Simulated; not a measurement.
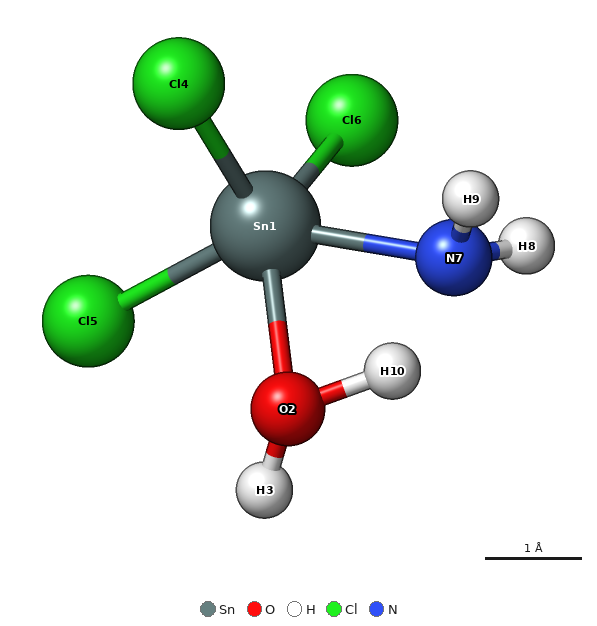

**Figure 1.** The structure as given in the input (ball-and-stick view, seen at a tilt; atoms are numbered from 1 in the order of the input). Sticks mark near contacts. Bond lengths as drawn: Cl–Sn 2.35 to 2.38 Å, H–N 1.02 Å, H–O 0.97 to 1.16 Å, N–Sn 2.18 Å and O–Sn 2.20 Å.

# Molecular dynamics, with input and output: SnNH₄Cl₃O (part 1 of 5)

System: SnNH₄Cl₃O.
Method: RKS B3LYP-D4/def2-SVP.

It belongs to a series of runs on one base structure; here: dynamics from the highest image of the converged band. Figures and captions count atoms from 1; the log counts them from 0 in places.

### What the program printed
```
Engine: dft, x86_64-unknown-linux-gnu
Functional definition: B3LYP
  parameter a0 = 0.2
  parameter ax = 0.72
  parameter ac = 0.81
  exchange = (1 - a0 - ax)*slater_x + ax*b88_x + a0*exact_x
  correlation = (1 - ac)*vwn_rpa_c + ac*lyp_c
1397 factors; integrals over basis functions are off by at most 4.7e-4 eV
mean field evaluation 1: about -46984.3330 eV, gradient 6.9e1 eV
mean field evaluation 2: about -46964.2062 eV, gradient 1.2e2 eV
mean field evaluation 4: about -46993.5253 eV, gradient 5.9e0 eV
mean field evaluation 8: about -46993.6554 eV, gradient 5.0e-1 eV
mean field evaluation 16: about -46993.6560 eV, gradient 6.9e-5 eV
mean field -46993.65597819 eV, -1726.9850037544 hartree, gradient 7.0e-5 eV, S^2 0.000000; 0 other end points of the search recorded, 0 dependent functions left out
the calculation of the forces begins
reference -46993.65625273 eV, -1726.9850138437 hartree; 46, 46 occupied and 82, 82 virtual orbitals, 1397 factors
md step     0: t =     0.00 fs  T =   100.0 K  F+E_penalty+E_count = -46994.20814756 eV  E_kin = 0.103408 eV  conserved = -46994.10473956 eV  (29 SCF iters)
these checks for a lower state are left out or cut short: starts, cluster_reference, orbital_swaps, neighbouring_geometries, increment
1397 factors; integrals over basis functions are off by at most 4.7e-4 eV
mean field -46993.65290902 eV, -1726.9848909644 hartree, gradient 1.1e-5 eV, S^2 0.000000; 0 other end points of the search recorded, 0 dependent functions left out
the calculation of the forces begins
reference -46993.65318317 eV, -1726.9849010393 hartree; 46, 46 occupied and 82, 82 virtual orbitals, 1397 factors
md step     1: t =     0.50 fs  T =    97.2 K  F+E_penalty+E_count = -46994.20515846 eV  E_kin = 0.100486 eV  conserved = -46994.10467226 eV  (33 SCF iters)
[... from here on the SCF iterations and repeated set-up lines of each step are left out, up to the last step ...]
md step     2: t =     1.00 fs  T =    90.3 K  F+E_penalty+E_count = -46994.19779380 eV  E_kin = 0.093328 eV  conserved = -46994.10446580 eV  (26 SCF iters)
md step     3: t =     1.50 fs  T =    82.2 K  F+E_penalty+E_count = -46994.18927443 eV  E_kin = 0.085049 eV  conserved = -46994.10422499 eV  (26 SCF iters)
md step     4: t =     2.00 fs  T =    76.6 K  F+E_penalty+E_count = -46994.18329184 eV  E_kin = 0.079197 eV  conserved = -46994.10409499 eV  (25 SCF iters)
md step     5: t =     2.50 fs  T =    75.1 K  F+E_penalty+E_count = -46994.18182838 eV  E_kin = 0.077672 eV  conserved = -46994.10415604 eV  (26 SCF iters)
md step     6: t =     3.00 fs  T =    77.0 K  F+E_penalty+E_count = -46994.18396813 eV  E_kin = 0.079610 eV  conserved = -46994.10435765 eV  (26 SCF iters)
md step     7: t =     3.50 fs  T =    79.4 K  F+E_penalty+E_count = -46994.18664006 eV  E_kin = 0.082078 eV  conserved = -46994.10456229 eV  (25 SCF iters)
md step     8: t =     4.00 fs  T =    79.3 K  F+E_penalty+E_count = -46994.18667453 eV  E_kin = 0.082024 eV  conserved = -46994.10465035 eV  (25 SCF iters)
md step     9: t =     4.50 fs  T =    75.5 K  F+E_penalty+E_count = -46994.18263876 eV  E_kin = 0.078050 eV  conserved = -46994.10458892 eV  (26 SCF iters)
md step    10: t =     5.00 fs  T =    68.6 K  F+E_penalty+E_count = -46994.17540090 eV  E_kin = 0.070976 eV  conserved = -46994.10442537 eV  (26 SCF iters)
md step    11: t =     5.50 fs  T =    61.1 K  F+E_penalty+E_count = -46994.16745256 eV  E_kin = 0.063211 eV  conserved = -46994.10424135 eV  (26 SCF iters)
md step    12: t =     6.00 fs  T =    55.6 K  F+E_penalty+E_count = -46994.16165170 eV  E_kin = 0.057540 eV  conserved = -46994.10411163 eV  (25 SCF iters)
md step    13: t =     6.50 fs  T =    54.1 K  F+E_penalty+E_count = -46994.16003269 eV  E_kin = 0.055950 eV  conserved = -46994.10408263 eV  (25 SCF iters)
md step    14: t =     7.00 fs  T =    56.9 K  F+E_penalty+E_count = -46994.16305014 eV  E_kin = 0.058884 eV  conserved = -46994.10416582 eV  (25 SCF iters)
md step    15: t =     7.50 fs  T =    62.9 K  F+E_penalty+E_count = -46994.16939279 eV  E_kin = 0.065057 eV  conserved = -46994.10433608 eV  (25 SCF iters)
md step    16: t =     8.00 fs  T =    69.5 K  F+E_penalty+E_count = -46994.17639905 eV  E_kin = 0.071866 eV  conserved = -46994.10453308 eV  (26 SCF iters)
md step    17: t =     8.50 fs  T =    73.8 K  F+E_penalty+E_count = -46994.18103231 eV  E_kin = 0.076360 eV  conserved = -46994.10467262 eV  (26 SCF iters)
md step    18: t =     9.00 fs  T =    74.0 K  F+E_penalty+E_count = -46994.18120384 eV  E_kin = 0.076526 eV  conserved = -46994.10467777 eV  (25 SCF iters)
md step    19: t =     9.50 fs  T =    70.0 K  F+E_penalty+E_count = -46994.17693129 eV  E_kin = 0.072403 eV  conserved = -46994.10452854 eV  (26 SCF iters)
md step    20: t =    10.00 fs  T =    64.1 K  F+E_penalty+E_count = -46994.17058047 eV  E_kin = 0.066281 eV  conserved = -46994.10429927 eV  (25 SCF iters)
md step    21: t =    10.50 fs  T =    59.5 K  F+E_penalty+E_count = -46994.16568218 eV  E_kin = 0.061549 eV  conserved = -46994.10413308 eV  (25 SCF iters)
md step    22: t =    11.00 fs  T =    58.6 K  F+E_penalty+E_count = -46994.16476540 eV  E_kin = 0.060621 eV  conserved = -46994.10414394 eV  (30 SCF iters)
md step    23: t =    11.50 fs  T =    61.3 K  F+E_penalty+E_count = -46994.16766466 eV  E_kin = 0.063341 eV  conserved = -46994.10432363 eV  (25 SCF iters)
md step    24: t =    12.00 fs  T =    64.9 K  F+E_penalty+E_count = -46994.17163950 eV  E_kin = 0.067090 eV  conserved = -46994.10454946 eV  (25 SCF iters)
md step    25: t =    12.50 fs  T =    66.3 K  F+E_penalty+E_count = -46994.17319821 eV  E_kin = 0.068515 eV  conserved = -46994.10468364 eV  (25 SCF iters)
md step    26: t =    13.00 fs  T =    63.4 K  F+E_penalty+E_count = -46994.17019326 eV  E_kin = 0.065530 eV  conserved = -46994.10466337 eV  (26 SCF iters)
md step    27: t =    13.50 fs  T =    56.4 K  F+E_penalty+E_count = -46994.16283515 eV  E_kin = 0.058319 eV  conserved = -46994.10451625 eV  (26 SCF iters)
md step    28: t =    14.00 fs  T =    47.4 K  F+E_penalty+E_count = -46994.15333146 eV  E_kin = 0.049011 eV  conserved = -46994.10431999 eV  (26 SCF iters)
md step    29: t =    14.50 fs  T =    39.2 K  F+E_penalty+E_count = -46994.14471080 eV  E_kin = 0.040555 eV  conserved = -46994.10415547 eV  (26 SCF iters)
md step    30: t =    15.00 fs  T =    34.3 K  F+E_penalty+E_count = -46994.13954537 eV  E_kin = 0.035466 eV  conserved = -46994.10407947 eV  (26 SCF iters)
md step    31: t =    15.50 fs  T =    33.8 K  F+E_penalty+E_count = -46994.13902966 eV  E_kin = 0.034914 eV  conserved = -46994.10411530 eV  (25 SCF iters)
md step    32: t =    16.00 fs  T =    37.1 K  F+E_penalty+E_count = -46994.14260312 eV  E_kin = 0.038354 eV  conserved = -46994.10424946 eV  (26 SCF iters)
md step    33: t =    16.50 fs  T =    42.3 K  F+E_penalty+E_count = -46994.14817372 eV  E_kin = 0.043741 eV  conserved = -46994.10443237 eV  (27 SCF iters)
md step    34: t =    17.00 fs  T =    46.7 K  F+E_penalty+E_count = -46994.15292604 eV  E_kin = 0.048341 eV  conserved = -46994.10458540 eV  (27 SCF iters)
md step    35: t =    17.50 fs  T =    48.3 K  F+E_penalty+E_count = -46994.15456659 eV  E_kin = 0.049940 eV  conserved = -46994.10462621 eV  (27 SCF iters)
md step    36: t =    18.00 fs  T =    46.5 K  F+E_penalty+E_count = -46994.15258028 eV  E_kin = 0.048065 eV  conserved = -46994.10451494 eV  (27 SCF iters)
md step    37: t =    18.50 fs  T =    43.0 K  F+E_penalty+E_count = -46994.14877916 eV  E_kin = 0.044479 eV  conserved = -46994.10430037 eV  (27 SCF iters)
md step    38: t =    19.00 fs  T =    41.0 K  F+E_penalty+E_count = -46994.14649617 eV  E_kin = 0.042382 eV  conserved = -46994.10411429 eV  (27 SCF iters)
md step    39: t =    19.50 fs  T =    43.0 K  F+E_penalty+E_count = -46994.14857217 eV  E_kin = 0.044484 eV  conserved = -46994.10408781 eV  (25 SCF iters)
md step    40: t =    20.00 fs  T =    49.5 K  F+E_penalty+E_count = -46994.15540242 eV  E_kin = 0.051156 eV  conserved = -46994.10424657 eV  (25 SCF iters)
md step    41: t =    20.50 fs  T =    58.1 K  F+E_penalty+E_count = -46994.16456106 eV  E_kin = 0.060073 eV  conserved = -46994.10448769 eV  (25 SCF iters)
md step    42: t =    21.00 fs  T =    65.4 K  F+E_penalty+E_count = -46994.17231989 eV  E_kin = 0.067653 eV  conserved = -46994.10466673 eV  (26 SCF iters)
md step    43: t =    21.50 fs  T =    68.8 K  F+E_penalty+E_count = -46994.17583624 eV  E_kin = 0.071138 eV  conserved = -46994.10469815 eV  (33 SCF iters)
md step    44: t =    22.00 fs  T =    67.6 K  F+E_penalty+E_count = -46994.17450693 eV  E_kin = 0.069917 eV  conserved = -46994.10458972 eV  (33 SCF iters)
md step    45: t =    22.50 fs  T =    63.4 K  F+E_penalty+E_count = -46994.16991939 eV  E_kin = 0.065509 eV  conserved = -46994.10441029 eV  (30 SCF iters)
md step    46: t =    23.00 fs  T =    58.6 K  F+E_penalty+E_count = -46994.16482546 eV  E_kin = 0.060584 eV  conserved = -46994.10424114 eV  (25 SCF iters)
md step    47: t =    23.50 fs  T =    55.8 K  F+E_penalty+E_count = -46994.16186793 eV  E_kin = 0.057724 eV  conserved = -46994.10414419 eV  (26 SCF iters)
md step    48: t =    24.00 fs  T =    56.5 K  F+E_penalty+E_count = -46994.16258006 eV  E_kin = 0.058430 eV  conserved = -46994.10414990 eV  (26 SCF iters)
md step    49: t =    24.50 fs  T =    60.6 K  F+E_penalty+E_count = -46994.16688559 eV  E_kin = 0.062631 eV  conserved = -46994.10425419 eV  (26 SCF iters)
md step    50: t =    25.00 fs  T =    66.5 K  F+E_penalty+E_count = -46994.17316834 eV  E_kin = 0.068751 eV  conserved = -46994.10441783 eV  (26 SCF iters)
md step    51: t =    25.50 fs  T =    71.9 K  F+E_penalty+E_count = -46994.17891757 eV  E_kin = 0.074348 eV  conserved = -46994.10457005 eV  (32 SCF iters)
md step    52: t =    26.00 fs  T =    74.7 K  F+E_penalty+E_count = -46994.18185808 eV  E_kin = 0.077231 eV  conserved = -46994.10462757 eV  (32 SCF iters)
md step    53: t =    26.50 fs  T =    74.2 K  F+E_penalty+E_count = -46994.18122944 eV  E_kin = 0.076692 eV  conserved = -46994.10453721 eV  (32 SCF iters)
md step    54: t =    27.00 fs  T =    71.8 K  F+E_penalty+E_count = -46994.17854895 eV  E_kin = 0.074223 eV  conserved = -46994.10432590 eV  (26 SCF iters)
md step    55: t =    27.50 fs  T =    70.6 K  F+E_penalty+E_count = -46994.17712971 eV  E_kin = 0.073017 eV  conserved = -46994.10411260 eV  (26 SCF iters)
md step    56: t =    28.00 fs  T =    73.7 K  F+E_penalty+E_count = -46994.18024705 eV  E_kin = 0.076207 eV  conserved = -46994.10404025 eV  (26 SCF iters)
md step    57: t =    28.50 fs  T =    82.0 K  F+E_penalty+E_count = -46994.18900113 eV  E_kin = 0.084837 eV  conserved = -46994.10416457 eV  (25 SCF iters)
md step    58: t =    29.00 fs  T =    93.9 K  F+E_penalty+E_count = -46994.20149441 eV  E_kin = 0.097088 eV  conserved = -46994.10440596 eV  (26 SCF iters)
md step    59: t =    29.50 fs  T =   105.8 K  F+E_penalty+E_count = -46994.21401050 eV  E_kin = 0.109394 eV  conserved = -46994.10461694 eV  (26 SCF iters)
md step    60: t =    30.00 fs  T =   114.6 K  F+E_penalty+E_count = -46994.22322917 eV  E_kin = 0.118537 eV  conserved = -46994.10469235 eV  (32 SCF iters)
md step    61: t =    30.50 fs  T =   119.2 K  F+E_penalty+E_count = -46994.22786531 eV  E_kin = 0.123244 eV  conserved = -46994.10462139 eV  (32 SCF iters)
md step    62: t =    31.00 fs  T =   120.3 K  F+E_penalty+E_count = -46994.22890573 eV  E_kin = 0.124441 eV  conserved = -46994.10446513 eV  (25 SCF iters)
md step    63: t =    31.50 fs  T =   120.3 K  F+E_penalty+E_count = -46994.22872158 eV  E_kin = 0.124417 eV  conserved = -46994.10430484 eV  (25 SCF iters)
md step    64: t =    32.00 fs  T =   121.5 K  F+E_penalty+E_count = -46994.22980689 eV  E_kin = 0.125602 eV  conserved = -46994.10420518 eV  (25 SCF iters)
md step    65: t =    32.50 fs  T =   125.3 K  F+E_penalty+E_count = -46994.23373419 eV  E_kin = 0.129534 eV  conserved = -46994.10420050 eV  (26 SCF iters)
md step    66: t =    33.00 fs  T =   131.8 K  F+E_penalty+E_count = -46994.24058945 eV  E_kin = 0.136298 eV  conserved = -46994.10429169 eV  (25 SCF iters)
md step    67: t =    33.50 fs  T =   139.7 K  F+E_penalty+E_count = -46994.24895200 eV  E_kin = 0.144505 eV  conserved = -46994.10444744 eV  (26 SCF iters)
md step    68: t =    34.00 fs  T =   146.8 K  F+E_penalty+E_count = -46994.25641126 eV  E_kin = 0.151805 eV  conserved = -46994.10460623 eV  (29 SCF iters)
md step    69: t =    34.50 fs  T =   150.7 K  F+E_penalty+E_count = -46994.26055908 eV  E_kin = 0.155870 eV  conserved = -46994.10468896 eV  (33 SCF iters)
md step    70: t =    35.00 fs  T =   150.5 K  F+E_penalty+E_count = -46994.26021987 eV  E_kin = 0.155587 eV  conserved = -46994.10463305 eV  (33 SCF iters)
md step    71: t =    35.50 fs  T =   146.9 K  F+E_penalty+E_count = -46994.25637684 eV  E_kin = 0.151937 eV  conserved = -46994.10444014 eV  (26 SCF iters)
md step    72: t =    36.00 fs  T =   143.0 K  F+E_penalty+E_count = -46994.25207944 eV  E_kin = 0.147877 eV  conserved = -46994.10420270 eV  (25 SCF iters)
md step    73: t =    36.50 fs  T =   142.1 K  F+E_penalty+E_count = -46994.25099077 eV  E_kin = 0.146928 eV  conserved = -46994.10406325 eV  (26 SCF iters)
md step    74: t =    37.00 fs  T =   146.2 K  F+E_penalty+E_count = -46994.25524352 eV  E_kin = 0.151132 eV  conserved = -46994.10411138 eV  (26 SCF iters)
md step    75: t =    37.50 fs  T =   154.5 K  F+E_penalty+E_count = -46994.26411571 eV  E_kin = 0.159807 eV  conserved = -46994.10430890 eV  (26 SCF iters)
md step    76: t =    38.00 fs  T =   164.5 K  F+E_penalty+E_count = -46994.27459468 eV  E_kin = 0.170072 eV  conserved = -46994.10452267 eV  (26 SCF iters)
md step    77: t =    38.50 fs  T =   172.8 K  F+E_penalty+E_count = -46994.28336039 eV  E_kin = 0.178730 eV  conserved = -46994.10463001 eV  (25 SCF iters)
md step    78: t =    39.00 fs  T =   178.0 K  F+E_penalty+E_count = -46994.28866377 eV  E_kin = 0.184070 eV  conserved = -46994.10459342 eV  (26 SCF iters)
md step    79: t =    39.50 fs  T =   180.4 K  F+E_penalty+E_count = -46994.29096282 eV  E_kin = 0.186505 eV  conserved = -46994.10445798 eV  (26 SCF iters)
md step    80: t =    40.00 fs  T =   181.8 K  F+E_penalty+E_count = -46994.29228840 eV  E_kin = 0.187985 eV  conserved = -46994.10430347 eV  (25 SCF iters)
md step    81: t =    40.50 fs  T =   184.5 K  F+E_penalty+E_count = -46994.29502082 eV  E_kin = 0.190820 eV  conserved = -46994.10420085 eV  (26 SCF iters)
md step    82: t =    41.00 fs  T =   190.1 K  F+E_penalty+E_count = -46994.30076253 eV  E_kin = 0.196572 eV  conserved = -46994.10419047 eV  (26 SCF iters)
md step    83: t =    41.50 fs  T =   198.6 K  F+E_penalty+E_count = -46994.30967617 eV  E_kin = 0.205398 eV  conserved = -46994.10427796 eV  (25 SCF iters)
md step    84: t =    42.00 fs  T =   208.8 K  F+E_penalty+E_count = -46994.32038249 eV  E_kin = 0.215946 eV  conserved = -46994.10443653 eV  (25 SCF iters)
md step    85: t =    42.50 fs  T =   218.3 K  F+E_penalty+E_count = -46994.33039405 eV  E_kin = 0.225783 eV  conserved = -46994.10461127 eV  (26 SCF iters)
md step    86: t =    43.00 fs  T =   224.6 K  F+E_penalty+E_count = -46994.33700916 eV  E_kin = 0.232282 eV  conserved = -46994.10472750 eV  (33 SCF iters)
md step    87: t =    43.50 fs  T =   226.1 K  F+E_penalty+E_count = -46994.33848482 eV  E_kin = 0.233767 eV  conserved = -46994.10471800 eV  (33 SCF iters)
md step    88: t =    44.00 fs  T =   222.9 K  F+E_penalty+E_count = -46994.33505430 eV  E_kin = 0.230490 eV  conserved = -46994.10456470 eV  (33 SCF iters)
md step    89: t =    44.50 fs  T =   217.4 K  F+E_penalty+E_count = -46994.32914065 eV  E_kin = 0.224806 eV  conserved = -46994.10433479 eV  (26 SCF iters)
md step    90: t =    45.00 fs  T =   212.9 K  F+E_penalty+E_count = -46994.32428177 eV  E_kin = 0.220120 eV  conserved = -46994.10416172 eV  (29 SCF iters)
md step    91: t =    45.50 fs  T =   211.7 K  F+E_penalty+E_count = -46994.32310859 eV  E_kin = 0.218951 eV  conserved = -46994.10415748 eV  (26 SCF iters)
md step    92: t =    46.00 fs  T =   214.1 K  F+E_penalty+E_count = -46994.32568708 eV  E_kin = 0.221366 eV  conserved = -46994.10432092 eV  (26 SCF iters)
md step    93: t =    46.50 fs  T =   217.6 K  F+E_penalty+E_count = -46994.32954027 eV  E_kin = 0.225004 eV  conserved = -46994.10453655 eV  (26 SCF iters)
md step    94: t =    47.00 fs  T =   219.2 K  F+E_penalty+E_count = -46994.33137047 eV  E_kin = 0.226705 eV  conserved = -46994.10466561 eV  (33 SCF iters)
md step    95: t =    47.50 fs  T =   217.1 K  F+E_penalty+E_count = -46994.32915556 eV  E_kin = 0.224515 eV  conserved = -46994.10464073 eV  (33 SCF iters)
md step    96: t =    48.00 fs  T =   211.5 K  F+E_penalty+E_count = -46994.32321533 eV  E_kin = 0.218726 eV  conserved = -46994.10448943 eV  (26 SCF iters)
md step    97: t =    48.50 fs  T =   204.6 K  F+E_penalty+E_count = -46994.31584493 eV  E_kin = 0.211550 eV  conserved = -46994.10429518 eV  (26 SCF iters)
md step    98: t =    49.00 fs  T =   199.1 K  F+E_penalty+E_count = -46994.31005128 eV  E_kin = 0.205906 eV  conserved = -46994.10414529 eV  (26 SCF iters)
md step    99: t =    49.50 fs  T =   197.4 K  F+E_penalty+E_count = -46994.30818490 eV  E_kin = 0.204088 eV  conserved = -46994.10409648 eV  (26 SCF iters)
md step   100: t =    50.00 fs  T =   200.0 K  F+E_penalty+E_count = -46994.31102225 eV  E_kin = 0.206859 eV  conserved = -46994.10416358 eV  (25 SCF iters)
md step   101: t =    50.50 fs  T =   206.2 K  F+E_penalty+E_count = -46994.31751106 eV  E_kin = 0.213189 eV  conserved = -46994.10432188 eV  (25 SCF iters)
md step   102: t =    51.00 fs  T =   213.4 K  F+E_penalty+E_count = -46994.32516204 eV  E_kin = 0.220647 eV  conserved = -46994.10451493 eV  (25 SCF iters)
md step   103: t =    51.50 fs  T =   218.8 K  F+E_penalty+E_count = -46994.33095693 eV  E_kin = 0.226290 eV  conserved = -46994.10466701 eV  (32 SCF iters)
md step   104: t =    52.00 fs  T =   220.3 K  F+E_penalty+E_count = -46994.33254984 eV  E_kin = 0.227843 eV  conserved = -46994.10470661 eV  (33 SCF iters)
md step   105: t =    52.50 fs  T =   217.4 K  F+E_penalty+E_count = -46994.32937087 eV  E_kin = 0.224768 eV  conserved = -46994.10460279 eV  (33 SCF iters)
md step   106: t =    53.00 fs  T =   211.5 K  F+E_penalty+E_count = -46994.32306273 eV  E_kin = 0.218663 eV  conserved = -46994.10439928 eV  (32 SCF iters)
md step   107: t =    53.50 fs  T =   205.5 K  F+E_penalty+E_count = -46994.31675695 eV  E_kin = 0.212544 eV  conserved = -46994.10421259 eV  (26 SCF iters)
md step   108: t =    54.00 fs  T =   202.2 K  F+E_penalty+E_count = -46994.31329591 eV  E_kin = 0.209132 eV  conserved = -46994.10416395 eV  (26 SCF iters)
md step   109: t =    54.50 fs  T =   202.2 K  F+E_penalty+E_count = -46994.31342099 eV  E_kin = 0.209132 eV  conserved = -46994.10428853 eV  (25 SCF iters)
md step   110: t =    55.00 fs  T =   203.8 K  F+E_penalty+E_count = -46994.31524815 eV  E_kin = 0.210742 eV  conserved = -46994.10450601 eV  (25 SCF iters)
md step   111: t =    55.50 fs  T =   203.8 K  F+E_penalty+E_count = -46994.31546689 eV  E_kin = 0.210786 eV  conserved = -46994.10468137 eV  (29 SCF iters)
md step   112: t =    56.00 fs  T =   199.8 K  F+E_penalty+E_count = -46994.31137080 eV  E_kin = 0.206652 eV  conserved = -46994.10471908 eV  (33 SCF iters)
md step   113: t =    56.50 fs  T =   191.2 K  F+E_penalty+E_count = -46994.30233717 eV  E_kin = 0.197727 eV  conserved = -46994.10460985 eV  (33 SCF iters)
md step   114: t =    57.00 fs  T =   179.5 K  F+E_penalty+E_count = -46994.29001889 eV  E_kin = 0.185604 eV  conserved = -46994.10441459 eV  (26 SCF iters)
md step   115: t =    57.50 fs  T =   167.5 K  F+E_penalty+E_count = -46994.27743790 eV  E_kin = 0.173218 eV  conserved = -46994.10421987 eV  (26 SCF iters)
```

Cost: the B3LYP-D4/def2-SVP dynamics run behind this (10 atoms in its input) took 5.5 min of wall time on 4 threads of Intel Xeon 6975P-C (Granite Rapids), with a peak memory of 0.4 GiB. Launch command: `dft run input.yaml --threads 4 --pin off --max-ram 5120MiB --backend cpu --events-out ev --progress --plain --runs-dir out`. The host was shared, and the program was a development build.
